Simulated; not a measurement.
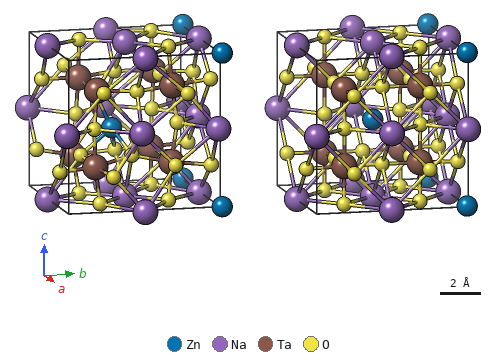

Two geometries of a defect cell of composition Zn₂Na₆Ta₈O₂₄, drawn at one scale. One is the start of a relaxation, the other its converged end. A ball-and-stick model of the cell of the calculation (origin shifted), seen slightly off an axis.

The calculation used an electronic-structure code, DFT, PBEsol, PAW, plane waves. Settings: plane-wave cutoff 420 eV; k-point mesh 1 × 1 × 1; mesh shifted by (0.25, 0.25, 0.25); no spin polarisation; atoms relaxed in a fixed cell; force threshold 0.03 eV/Å; at most 80 steps.

Question: Which of the two is the end point?

Answer: The left one is the relaxed one. The energy falls by 1.643 eV per cell of the calculation in 26 geometry steps. Largest force component: 1.6 eV/Å at the start, 0.027 eV/Å at the end. A Zn atom moves most: 0.79 Å roughly along [−1 −3 −2]. Largest moves by element: Zn 0.79 Å, O 0.75 Å, Ta 0.28 Å, Na 0.16 Å. The lattice vectors keep their values. Some distances before and after: O–Zn 2.837 → 2.041 Å, Na–O 2.775 → 3.567 Å, O–Zn 2.807 → 2.094 Å, O–Zn 2.729 → 2.098 Å. New bonds form: O–Zn (2.73 → 2.10 Å), O–Zn (2.73 → 2.11 Å), O–Zn (2.81 → 2.09 Å), O–Zn (2.84 → 2.04 Å). Among the angles between lasting bonds that change: Ta–O–Ta 179.8° → 144.0°, Ta–O–Ta 177.2° → 147.0°, Ta–O–Ta 177.8° → 149.4°. The run took 90 s on 7 threads of Arm Neoverse-V2, peak memory 1.1 GiB.

Limits of the set-up: the periodic images lie only 7.9 Å apart, so the values are limited by the cell's size.
